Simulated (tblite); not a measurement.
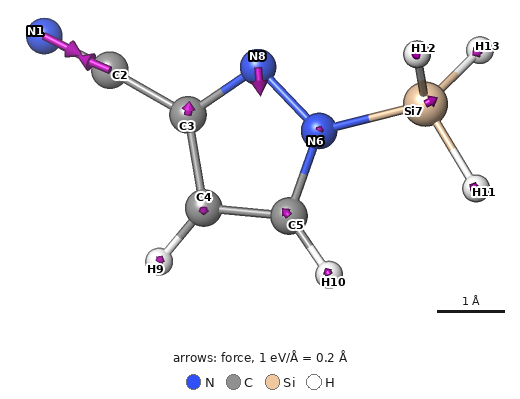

Starting geometry of C$_{4}$H$_{5}$N$_{3}$Si with the computed forces as purple arrows. Style: ball-and-stick. Shown at a tilt.

Theory: tblite, GFN2-xTB geometry optimisation, gas phase. 

What follows when this structure is relaxed?

It isn't relaxed: the largest force vector, on N1, is 3.49 eV/Å. The final displacements have little in common with the starting forces (cosine between the two patterns 0.24). The largest moves after the best rigid fit, 0.19 Å, are those of H12 and H13. Largest moves by element: H 0.19 Å, N 0.14 Å, C 0.10 Å, Si 0.05 Å. Some distances before and after: N6–N8 1.366 → 1.332 Å, Si7–H11 1.495 → 1.463 Å, N1–C2 1.176 → 1.146 Å, Si7–H12 1.483 → 1.458 Å. Bond angles that change, for instance: C5–N6–Si7 124.6° → 132.6°, N6–Si7–H11 109.6° → 103.5°, Si7–N6–N8 122.7° → 116.6°. After 39 geometry steps the energy has fallen by 5.92 kcal/mol.

The GFN2-xTB geometry optimisation behind this (13 atoms in its input) took 0.18 s on one thread of Arm Neoverse V2, with a peak memory of 0.18 GiB. The host was shared with other jobs, which can slow a run.
